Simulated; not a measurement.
**Run report: Cr, single-point calculation**

System: Cr (slab, 3 atoms in the cell).
Method: DFT, PBE, all-electron LAPW, scalar-relativistic, spin-polarised.

It belongs to a series of runs on one base structure; here: field of 0.1 V/A along the normal, LAPW. Figures and captions count atoms from 1; the log counts them from 0 in places.

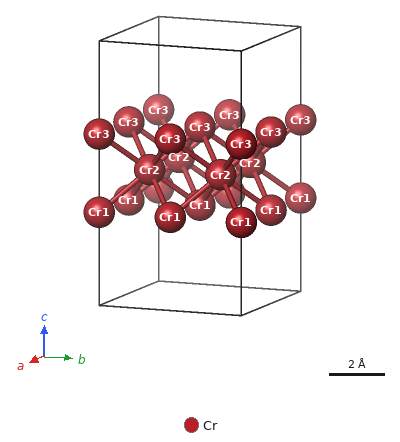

**Figure 1.** The structure as given in the input (ball-and-stick view of the 2 × 2 repeat of the cell, with the vacuum cut short, seen slightly off an axis; atoms are numbered from 1 in the order of the input). An atom can appear more than once, as a periodic image. Near neighbours in the periodic cell (some may lie outside the picture): Cr has 4 Cr at 2.49 Å; Cr has 8 Cr at 2.49 Å.

The input:
```yaml
crystal:
  lattice:
    - [2.8486260734, 0.0, 0.0]
    - [0.0, 2.8486260734, 0.0]
    - [0.0, 0.0, 18.8486]
  atoms:
    - { symbol: Cr, position: [0.0, 0.0, 0.4221600048], spin: 2.0 }
    - { symbol: Cr, position: [0.5, 0.5, 0.4999999984], spin: 2.0 }
    - { symbol: Cr, position: [0.0, 0.0, 0.5778399968], spin: 2.0 }
magnetization:
  spin_polarized: true
kpoints:
  mp_grid: { grid: [14, 14, 1] }
scf:
  occupations: { method: fermi_dirac, width: 0.1 }
hamiltonian:
  xc: pbe
  pseudopotentials: { kind: all_electron, lapw: { basis_error: 0.001 } }
output:
  forces: true
  stress: true
  eigenvalues: true
efield:
  axis: 3
  amplitude: 0.1
  dipole_correction: true
```

Hardware: 2 threads of Arm Neoverse V1, 24 GiB of memory available, shared host.

Command:
```bash
dft run input.yaml --threads 2 --pin off --max-ram 6144MiB --backend cpu --events-out ev --progress --plain --runs-dir out
```

Log:
```
LAPW: plane waves up to 8.849 Å⁻¹, error target 1.0e-3 eV per atom; small_component_spin mean_spin; Cr in spheres of 1.246 Å, 14 of its electrons in bands, Dirac shells [] (how accurate: hamiltonian.pseudopotentials.lapw.basis_error, Limitations)
Engine: dft, aarch64-unknown-linux-gnu
Pseudopotentials: kind: all_electron
Pseudopotential: Cr, LAPW, valence charge 14, lapw/all_electron/scalar/gaussian/Cr, Koelling and Harmon's equation, gaussian nucleus
Functional definition: PBE
  parameter kappa = 0.804
  parameter beta = 0.06672455060314922
  exchange = pbe_x(kappa = kappa, mu = beta*pi^2/3)
  correlation = pbe_c(beta = beta)
Crystal: 3 atoms, lattice volume = 152.950 Å³
Basis set: ecut = 298.3640471391693 eV, 1757 PW (Γ), exchange–correlation at level 2
Bands: 29, of which v1, the nominal top of the filled ones, is band 21 counted from 1 (20 counted from 0)
Symmetry: 8 space group operations
k-points: 36 of 196
Non-local potential: Cr, projectors of the file, none
Initial density: superposition of atomic densities (neutral atoms: chi_scale 0, normalization atom, screened)
Starting moments: Σ|m| = 6 μB on 3 of 3 sites
Initial wavefunctions: plane waves of lowest kinetic energy (no species holds an atomic orbital)
Functional: x = pbe(κ = 0.804, μ = 0.2195149727645171), c = pbe(β = 0.06672455060314922)
iter 1 solved again at ethr=3.18e-2 eV; its pass at ethr=1.00e-1 eV (dr2=1.33e1 eV) is discarded
SCF iter   1: F=—  HF=-85784.102142 eV  |F-HF|=—  |Δ(HF+E_count)|=         —  Δρ=3.91e-2 (↑3.32e-2 ↓3.91e-2)  dr2=1.35e1  dr2_m=1.14e0  M=2.998 μB ∫|m|=3.306 μB  β_m=0.60  ethr=3.18e-2  p=0.027 e·Å  D=3.25e-2 V/Å  ΔV_dip=-0.61 eV  dr2_dipole=3.15e-6  V_vac-E_F(+/−)=7.36/6.35 eV  ⟨swp⟩=2.0  Hψ=14737  notcnv=0
Mixer restart at iter 1: flushing history
efield: sawtooth ramp at fractional position 0.9500 (placed from the atoms, in the widest stretch of the axis that holds none; the zero of the levels goes with the place), width 0.1000; the density the first Hamiltonian is built on has a dipole p = 0.027 e·Å; the dipole correction subtracts the counter field D = 3.25e-2 V/Å, which shifts the + side's vacuum level by -0.61 eV against the − side's; the planar-averaged density in the ramp window peaks in size at 3.3e-6 e/Å³
preconditioner: auto → LDOS  [metal: Δε(μ)=0.005 eV  Ē_g=3.829 eV  σ=0.100 eV  W_gap=0.01  n_scr=12 (ndim 8)  ℏωp=12.7 eV  f_vac=0.634  D(μ)=4.94/eV (n_scr^D=34)]
spin=Collinear: LDOS preconditioning applied to the charge; magnetization (m = ρ↑ − ρ↓) channel mixes plain (no charge-response kernel on spin).
SCF iter   2: F=—  HF=-85782.876144 eV  |F-HF|=—  |Δ(HF+E_count)|=    1.23e0  Δρ=2.78e-2 (↑1.94e-2 ↓2.78e-2)  dr2=4.64e0  dr2_m=4.95e-1  M=3.367 μB ∫|m|=4.696 μB  β_m=0.50  ethr=3.18e-2  p=0.028 e·Å  D=3.32e-2 V/Å  ΔV_dip=-0.63 eV  dr2_dipole=3.54e-5  V_vac-E_F(+/−)=6.10/5.10 eV  ⟨swp⟩=2.0  Hψ=6553  notcnv=0
density mixer auto → msr1: a metal under ldos (density of states about μ 3.20 of a free-electron gas's, 12 screened modes)
iter 3 solved again at ethr=4.62e-4 eV; its pass at ethr=1.10e-2 eV (dr2=1.94e-1 eV) is discarded
SCF iter   3: F=—  HF=-85783.827622 eV  |F-HF|=—  |Δ(HF+E_count)|=   9.51e-1  Δρ=2.00e-2 (↑1.38e-2 ↓2.00e-2)  dr2=1.94e-1  dr2_m=3.57e-1  M=4.002 μB ∫|m|=6.987 μB  β_m=0.62  ethr=4.62e-4  p=0.030 e·Å  D=3.52e-2 V/Å  ΔV_dip=-0.66 eV  dr2_dipole=6.23e-5  V_vac-E_F(+/−)=4.43/3.47 eV  ⟨swp⟩=2.0  Hψ=10893  notcnv=0
SCF iter   4: F=—  HF=-85784.239152 eV  |F-HF|=—  |Δ(HF+E_count)|=   4.12e-1  Δρ=3.20e-3 (↑3.20e-3 ↓1.92e-3)  dr2=9.28e-2  dr2_m=2.01e-3  M=4.518 μB ∫|m|=8.678 μB  β_m=0.65  ethr=4.62e-4  p=0.030 e·Å  D=3.54e-2 V/Å  ΔV_dip=-0.67 eV  dr2_dipole=5.52e-7  V_vac-E_F(+/−)=4.29/3.33 eV  ⟨swp⟩=3.1  Hψ=7358  notcnv=0
SCF iter   5: F=—  HF=-85784.221525 eV  |F-HF|=—  |Δ(HF+E_count)|=         —  Δρ=4.05e-3 (↑4.05e-3 ↓3.35e-3)  dr2=4.90e-2  dr2_m=1.62e-2  M=4.477 μB ∫|m|=8.514 μB  β_m=0.60  ethr=2.21e-4  p=0.030 e·Å  D=3.61e-2 V/Å  ΔV_dip=-0.68 eV  dr2_dipole=7.76e-6  V_vac-E_F(+/−)=4.36/3.42 eV  ⟨swp⟩=2.8  Hψ=6660  notcnv=0
the basis was enlarged: its passes take 1.9 MiB over the memory plan, 2 of 2 planned eigensolver slots
SCF iter   6: F=—  HF=-85784.220904 eV  |F-HF|=—  |Δ(HF+E_count)|=   6.21e-4  Δρ=6.92e-4 (↑6.92e-4 ↓5.62e-4)  dr2=5.59e-3  dr2_m=1.30e-4  M=4.460 μB ∫|m|=8.434 μB  β_m=0.80  ethr=1.17e-4  p=0.030 e·Å  D=3.59e-2 V/Å  ΔV_dip=-0.68 eV  dr2_dipole=2.69e-6  V_vac-E_F(+/−)=4.31/3.37 eV  ⟨swp⟩=2.4  Hψ=6256  notcnv=0
SCF iter   7: F=—  HF=-85784.223779 eV  |F-HF|=—  |Δ(HF+E_count)|=   2.88e-3  Δρ=2.31e-4 (↑2.23e-4 ↓2.31e-4)  dr2=5.42e-4  dr2_m=2.45e-5  M=4.464 μB ∫|m|=8.458 μB  β_m=0.89  ethr=1.33e-5  p=0.030 e·Å  D=3.54e-2 V/Å  ΔV_dip=-0.67 eV  dr2_dipole=8.72e-7  V_vac-E_F(+/−)=4.30/3.34 eV  ⟨swp⟩=2.6  Hψ=6122  notcnv=0
SCF iter   8: F=—  HF=-85784.224034 eV  |F-HF|=—  |Δ(HF+E_count)|=   2.55e-4  Δρ=8.44e-5 (↑4.89e-5 ↓8.44e-5)  dr2=3.15e-5  dr2_m=4.67e-6  M=4.462 μB ∫|m|=8.451 μB  β_m=0.86  ethr=1.29e-6  p=0.030 e·Å  D=3.54e-2 V/Å  ΔV_dip=-0.67 eV  dr2_dipole=1.22e-8  V_vac-E_F(+/−)=4.29/3.33 eV  ⟨swp⟩=2.5  Hψ=6114  notcnv=0
SCF iter   9: F=—  HF=-85784.224046 eV  |F-HF|=—  |Δ(HF+E_count)|=   1.18e-5  Δρ=2.43e-5 (↑2.43e-5 ↓1.34e-5)  dr2=1.42e-6  dr2_m=3.24e-7  M=4.463 μB ∫|m|=8.456 μB  β_m=0.91  ethr=7.49e-8  p=0.030 e·Å  D=3.54e-2 V/Å  ΔV_dip=-0.67 eV  dr2_dipole=8.44e-8  V_vac-E_F(+/−)=4.29/3.33 eV  ⟨swp⟩=3.0  Hψ=6508  notcnv=0
SCF iter  10: F=—  HF=-85784.224047 eV  |F-HF|=—  |Δ(HF+E_count)|=   1.26e-6  Δρ=7.62e-6 (↑7.62e-6 ↓6.10e-6)  dr2=2.45e-7  dr2_m=4.78e-8  M=4.463 μB ∫|m|=8.456 μB  β_m=0.91  ethr=3.37e-9  p=0.030 e·Å  D=3.54e-2 V/Å  ΔV_dip=-0.67 eV  dr2_dipole=4.60e-8  V_vac-E_F(+/−)=4.28/3.33 eV  ⟨swp⟩=3.0  Hψ=6395  notcnv=0
SCF iter  11: F=—  HF=-85784.224047 eV  |F-HF|=—  |Δ(HF+E_count)|=   1.29e-7  Δρ=1.99e-6 (↑1.99e-6 ↓1.94e-6)  dr2=9.59e-8  dr2_m=9.70e-10  M=4.463 μB ∫|m|=8.455 μB  β_m=0.88  ethr=5.84e-10  p=0.030 e·Å  D=3.54e-2 V/Å  ΔV_dip=-0.67 eV  dr2_dipole=1.83e-8  V_vac-E_F(+/−)=4.28/3.33 eV  ⟨swp⟩=3.0  Hψ=6405  notcnv=0
SCF iter  12: F=—  HF=-85784.224047 eV  |F-HF|=—  |Δ(HF+E_count)|=   8.54e-9  Δρ=1.21e-6 (↑7.62e-7 ↓1.21e-6)  dr2=3.54e-8  dr2_m=2.60e-10  M=4.463 μB ∫|m|=8.455 μB  β_m=0.94  ethr=2.28e-10  p=0.030 e·Å  D=3.54e-2 V/Å  ΔV_dip=-0.67 eV  dr2_dipole=8.53e-9  V_vac-E_F(+/−)=4.28/3.33 eV  ⟨swp⟩=2.4  Hψ=6099  notcnv=0
SCF iter  13: F=—  HF=-85784.224047 eV  |F-HF|=—  |Δ(HF+E_count)|=   1.89e-8  Δρ=2.21e-6 (↑2.21e-6 ↓1.54e-6)  dr2=1.55e-7  dr2_m=2.74e-10  M=4.463 μB ∫|m|=8.456 μB  β_m=0.84  ethr=8.42e-11  p=0.030 e·Å  D=3.54e-2 V/Å  ΔV_dip=-0.67 eV  dr2_dipole=3.14e-8  V_vac-E_F(+/−)=4.28/3.33 eV  ⟨swp⟩=2.2  Hψ=6081  notcnv=0
SCF iter  14: F=-85784.224047 eV  HF=-85784.224047 eV  |F-HF|=9.35e-8  |Δ(HF+E_count)|=   5.94e-9  Δρ=1.37e-6 (↑1.37e-6 ↓7.44e-7)  dr2=5.99e-8  dr2_m=3.01e-10  M=4.463 μB ∫|m|=8.456 μB  ethr=8.42e-11  p=0.030 e·Å  D=3.54e-2 V/Å  ΔV_dip=-0.67 eV  dr2_dipole=1.56e-8  V_vac-E_F(+/−)=4.28/3.33 eV  ⟨swp⟩=2.0  Hψ=6068  notcnv=0
SCF 1 converged in 14 iterations: F = -85784.224047 eV  dr2 = 5.99e-8
```

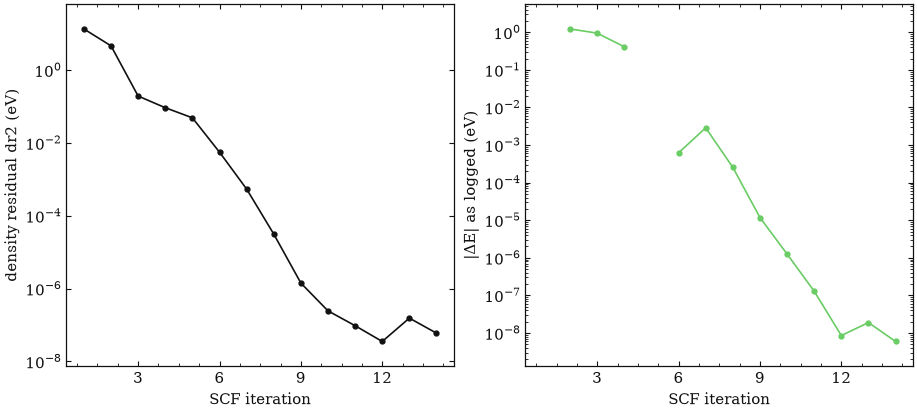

**Figure 2.** Convergence of the self-consistent field: density residual dr2 and size of the energy change against the SCF iteration. The residual comes down, with one marked jump up, by a factor of about 4, at step 13.

```
SCF converged after 14 iterations
Magnetization: 4.4634 μB (23.2317 up, 18.7683 down)
Absolute magnetization: 8.4555 μB (∫|ρ↑−ρ↓|)
Spin contamination: 1.1929 ħ² per cell (⟨S²⟩ above its minimum at these occupations)
Per-site moments (μB) at R_I (Å): [(2.8711077420269095, 1.245987285752974), (-1.9075032656920445, 1.245987285752974), (2.8694505039856537, 1.245987285752974)]
Free energy (F): -85784.224047 eV
Harris-Foulkes:  -85784.224047 eV  (|F-HF|=9.35e-8)
Internal energy: -85784.119930 eV  (E = F + TS)
E sigma→0 (E₀):  -85784.171988 eV
Entropy (-TS):   -0.104117 eV (-34.706 meV/atom)
Fermi energy:    1.745505 eV
Dipole field:    D = 0.035374 V/Å  (p = 0.029900 e·Å, saw-weighted, corrected)
Work function:   not extracted (applied field tilts the vacuum); planar V_es + V_field profile in the machine report
Levels:          The Fermi level and band energies are counted from a zero that moves with the ramp; work functions are not
--- Per-component energies (eV) ---
  E_band       = -1152.686139
  E_kinetic    = 86784.739694
  E_xc         = -3985.969006
  E_efield     = -0.002472  (sawtooth field / dipole correction)
  E_electrostatic = -168582.888146  (all electrons and nuclei)
  E_smearing   = -0.104117  (= −TS)
  E_closure    = 0.000000  (closes the sum)
  E_atoms      = -85758.729689  (free atoms, spherical and without spin; not in F)
  Σ components = -85784.224047   (vs F -85784.224047, Δ=0.00e0)
  Basis errors (estimates in eV, not in F): energy 3.6e-4 per atom: plane waves 3.2e-4 (1.9e-4 summed), levels above the bands 8.6e-14, relativity 1.4e-8, radial functions 4.5e-5, core shells 7.7e-8; eigenvalues (radial functions only) 6.3e-7; not estimated: angular momenta, meshes, grids; target (lapw.basis_error) 1.0e-3; muffin-tin radii Cr 1.246 Å
--- Forces (eV/Å), atoms counted from 1 ---
  atom   1  Cr     0.00000000     0.00000000     0.00190588
  atom   2  Cr    -0.00000000    -0.00000000    -0.00155240
  atom   3  Cr    -0.00000000    -0.00000000    -0.00079833
  max |Σ_I F_I| component: 4.45e-4 eV/Å
--- Stress (GPa, compression-positive) ---
        0.288665      -0.000000       0.000000
       -0.000000       0.288665      -0.000000
        0.000000      -0.000000      -0.003672
  P = ⅓ Tr σ = 0.1912 GPa (1.912 kbar)
--- Band table (eV; the first three rows and the last of 72) ---
  k-point 0 ↑: bands = ["-70.7080", "-70.6971", "-68.5721", "-42.1892", "-42.1487", "-41.9535", "-41.9535", "-41.9306", "-41.9306", "-39.8765", "-39.8763", "-39.8763", "-4.8363", "-2.6845", "-1.8061", "-1.6719", "-0.5535", "0.6306", "0.9248", "0.9536", "0.9536", "1.0594", "1.0594", "1.4266", "1.8833", "2.2551", "3.7329", "3.7329", "4.0126"]
  k-point 1 ↑: bands = ["-70.7070", "-70.6963", "-68.5715", "-42.1904", "-42.1472", "-41.9604", "-41.9519", "-41.9404", "-41.9299", "-39.8840", "-39.8766", "-39.8744", "-4.7304", "-2.6007", "-1.7531", "-1.6209", "-0.5313", "0.6142", "0.6408", "0.9480", "0.9788", "0.9926", "1.3506", "1.4499", "1.8027", "2.3390", "3.5765", "3.8058", "4.0079"]
  k-point 2 ↑: bands = ["-70.7041", "-70.6940", "-68.5700", "-42.1938", "-42.1430", "-41.9799", "-41.9677", "-41.9476", "-41.9280", "-39.9053", "-39.8773", "-39.8688", "-4.4213", "-2.3737", "-1.6482", "-1.4359", "-0.4442", "0.3032", "0.6008", "0.8065", "0.9115", "1.1020", "1.4560", "1.6339", "1.7181", "2.5326", "3.2621", "3.9731", "4.0063"]
  k-point 35 ↓: bands = ["-70.4883", "-67.7310", "-67.7244", "-41.9854", "-41.9854", "-41.7999", "-39.2489", "-39.2489", "-39.2188", "-39.2188", "-39.1351", "-39.0670", "-1.7788", "-0.7546", "-0.5958", "-0.5958", "0.8893", "1.2921", "1.2921", "2.7882", "3.2207", "3.8945", "3.8945", "4.1786", "4.5728", "5.2709", "5.2991", "5.6131", "5.6131"]
```

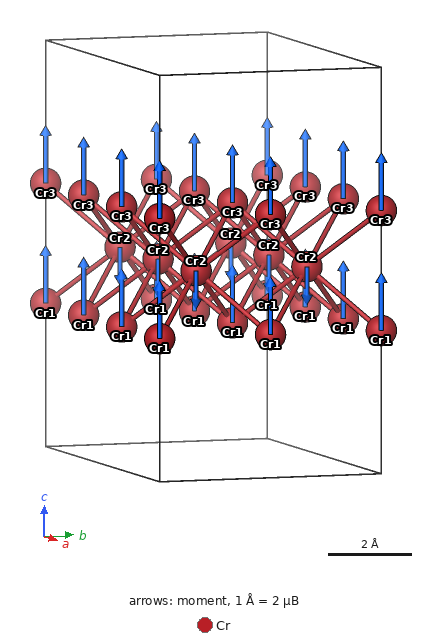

**Figure 3.** Magnetic moments of the sites as blue arrows (ball-and-stick view of the 3 × 2 repeat of the cell, with the vacuum cut short, seen slightly off an axis; atoms are numbered from 1 in the order of the input); small moments hardly show. The run is collinear, so the axis drawn is arbitrary. Site moments: Cr1, Cr3 (2.87 μB); Cr2 (−1.91 μB). They are counted near the atoms and needn't add up to the moment of the cell.

Key numbers:

```tsv
quantity	value
outcome	converged
electrons in bands (core shells apart)	42
free energy	−85784.2240 eV
Fermi energy	1.746 eV
net moment of the cell	4.46 μB
integrated absolute moment	8.46 μB
largest force (length of the vector)	0.002 eV/Å
wall time	2.6 min (CPU time 5.3 min)
peak memory	0.75 GiB
```
